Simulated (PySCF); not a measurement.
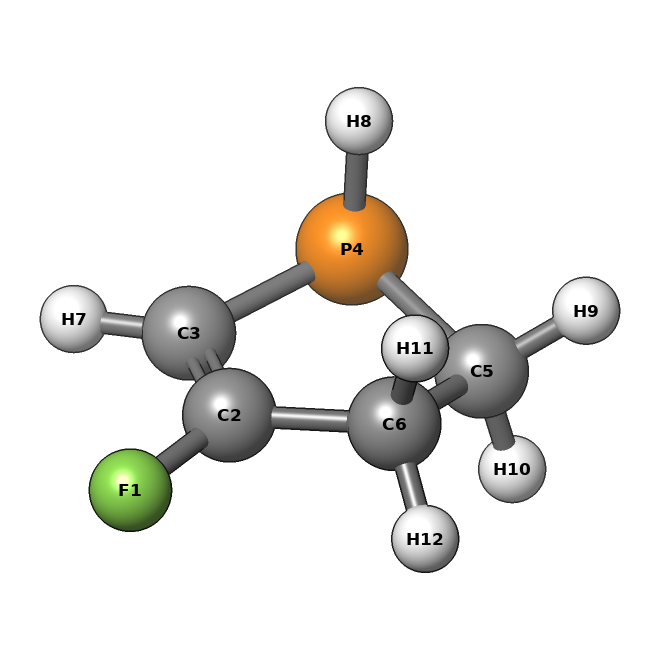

The geometry was computed by an optimisation with GFN2-xTB. No frequency run is at hand to confirm it as a minimum. Method: B3LYP/pcJ-1 indirect spin-spin coupling, non-relativistic, gas phase (PySCF 2.14.0). Isotopes: 13C, 19F, 1H, 31P.

Give the spin–spin coupling constants of these pairs, with the number of bonds between them: C3/P4, P4/C5, P4/H8, F1/C3, F1/C6, P4/C6, P4/H9, P4/H7, P4/H10, F1/H11, F1/H12, F1/H7, F1/C5.

```tsv
pair	bonds apart	J (Hz)
C3, P4	1	−26.2
P4, C5	1	−7.9
P4, H8	1	166.2
F1, C3	2	1.2
F1, C6	2	24.4
P4, C6	2	−6.2
P4, H9	2	5.8
P4, H7	2	46.6
P4, H10	2	23.3
F1, H11	3	−6.5
F1, H12	3	0.8
F1, H7	3	7.2
F1, C5	3	8.6
```

Density functionals are unreliable for couplings to fluorine, so those rows may be far off.

The geometry is semi-empirical. Around P such bond lengths and angles can be off by a tenth of an ångström or more and by several degrees, and values that hang on the shape move with them.

The B3LYP/pcJ-1 indirect spin-spin coupling run behind this (12 atoms in its input) took 81 s on one thread (processor not recorded).
